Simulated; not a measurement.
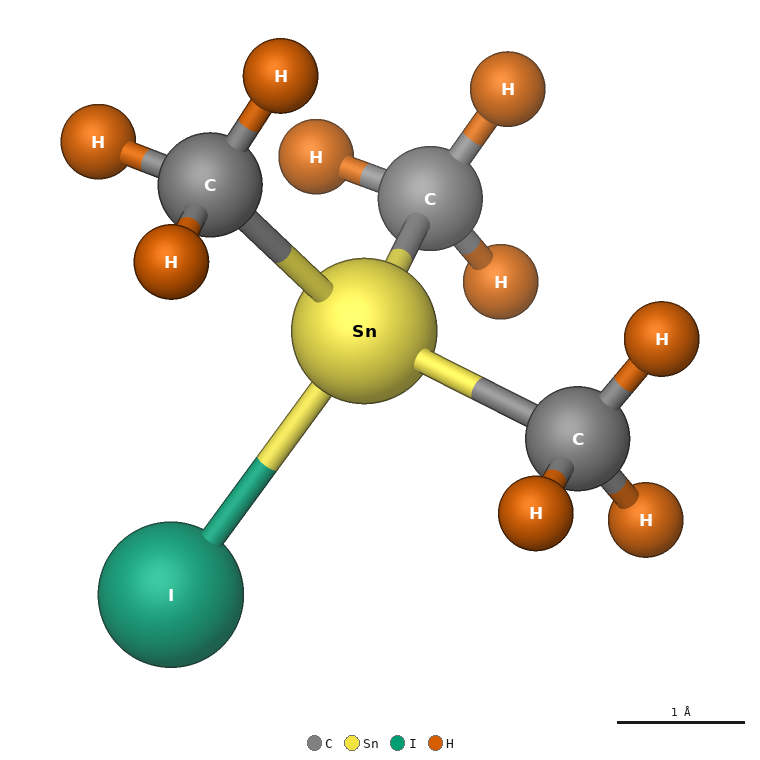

The picture shows the input geometry.

The calculation was set up as follows.

```yaml
crystal:
  periodic: [false, false, false]
  atoms:
    - {symbol: C, position_ang: [-1.660402, 1.200153, 0.262128]}
    - {symbol: Sn, position_ang: [0.186448, 0.237016, -0.213259]}
    - {symbol: C, position_ang: [1.414447, -0.091035, 1.503999]}
    - {symbol: C, position_ang: [-0.079072, -1.526623, -1.389509]}
    - {symbol: I, position_ang: [1.550942, 1.978492, -1.781751]}
    - {symbol: H, position_ang: [-2.265753, 0.551695, 0.898050]}
    - {symbol: H, position_ang: [-1.461603, 2.134300, 0.786778]}
    - {symbol: H, position_ang: [-2.207219, 1.416081, -0.655358]}
    - {symbol: H, position_ang: [1.586970, 0.854953, 2.016587]}
    - {symbol: H, position_ang: [0.922085, -0.785984, 2.186627]}
    - {symbol: H, position_ang: [2.372226, -0.508666, 1.194725]}
    - {symbol: H, position_ang: [-0.616847, -2.281398, -0.812918]}
    - {symbol: H, position_ang: [0.893683, -1.922124, -1.680592]}
    - {symbol: H, position_ang: [-0.648906, -1.285959, -2.286608]}
basis:
  gaussian: {orbitals: def2-SVP}
magnetization: {spin_polarized: true, initial_magnetization: 0}
hamiltonian: {xc: {name: BLYP}, dispersion: d3bj}
md: {timestep: 0.5 fs, n_steps: 50, ensemble: nvt_nose_hoover, temperature: 700, initial_velocities: maxwell_boltzmann, seed: 845}
```

It was started with:

```sh
dft run in.yaml --threads 2 --pin off --events-out ev --progress --plain --max-ram 32768MiB --backend cpu
```

What the program printed (its end):

```
mean field -17183.22283741 eV, -631.4717920680 hartree, gradient 2.1e-5 eV, S^2 0.000000; 1 other end points of the search recorded, 0 dependent functions left out
the calculation of the forces begins
reference -17183.22323342 eV, -631.4718066213 hartree; 37, 37 occupied and 102, 102 virtual orbitals, 1603 factors
md step    50: t =    25.00 fs  T =   542.2 K  F+E_penalty+E_count = -17183.96792731 eV  E_kin = 0.841019 eV  conserved = -17183.14526585 eV  (31 SCF iters)
Total energy: -17183.96832332 eV, -631.4991881701 hartree
Atom 0 at    -1.744016     1.193699     0.258270 Å, force     1.761656     0.018197    -0.758390 eV/Å
Atom 1 at     0.197735     0.220314    -0.184535 Å, force    -0.266170     0.180957     0.182690 eV/Å
Atom 2 at     1.367219    -0.132700     1.612798 Å, force     0.181075     1.134411     1.649480 eV/Å
Atom 3 at    -0.132951    -1.518596    -1.492999 Å, force    -0.751915    -1.160907     2.379721 eV/Å
Atom 4 at     1.562655     1.998158    -1.810349 Å, force     0.084622     0.076323    -0.008106 eV/Å
Atom 5 at    -2.243051     0.684862     1.032912 Å, force    -1.060735    -1.065128     1.273609 eV/Å
Atom 6 at    -1.657866     2.232926     0.498831 Å, force     0.474144     1.190445     0.499615 eV/Å
Atom 7 at    -2.239611     1.175071    -0.682722 Å, force    -1.050191    -0.348553    -1.210913 eV/Å
Atom 8 at     1.688098     0.849965     2.142623 Å, force    -0.533245    -1.066253    -0.841308 eV/Å
Atom 9 at     0.851063    -0.746387     2.397969 Å, force    -0.175980     0.236789    -0.445277 eV/Å
Atom 10 at     2.285133    -0.667596     1.396646 Å, force     0.692673    -0.347027    -0.404304 eV/Å
Atom 11 at    -0.488427    -2.407486    -0.803637 Å, force     0.718118     1.252390    -1.135661 eV/Å
Atom 12 at     0.765261    -1.764184    -2.052315 Å, force     0.325404    -0.167925    -0.397991 eV/Å
Atom 13 at    -0.988777    -1.215422    -2.082604 Å, force    -0.399455     0.066281    -0.783163 eV/Å
Dipole moment:    -0.328822    -0.445509     0.379106 e Å
```

Self-consistency was reached.

The run behind this (14 atoms in its input) needed 3.7 min (wall time) on 2 threads of AMD EPYC 7R13. The host was shared, so the time is rough. The program was a development build.
